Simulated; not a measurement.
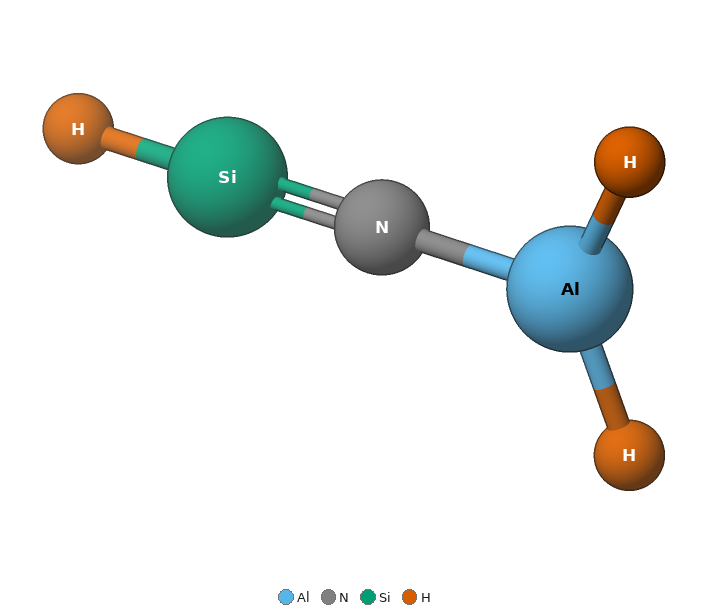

The species has charge +1 and is a spin singlet. The computed structure is the end point of a PBE0-D4/def2-TZVP optimisation. No frequency run is at hand to confirm it as a minimum. Properties computed with RKS PBE0-D4/def2-TZVPP.

Computed properties:

The species is AlH3NSi(+) (`[AlH2][N]=[SiH+]`).
- HOMO energy (Kohn–Sham orbital): −12.66 eV
- LUMO energy (Kohn–Sham orbital): −8.12 eV
- HOMO–LUMO gap: 4.53 eV

Time and hardware: a run of the PBE0-D4/def2-TZVPP calculation behind this (6 atoms in its input) took 1.9 s on 2 threads of Arm Neoverse V2. The host was shared with other jobs. The program was a development build.
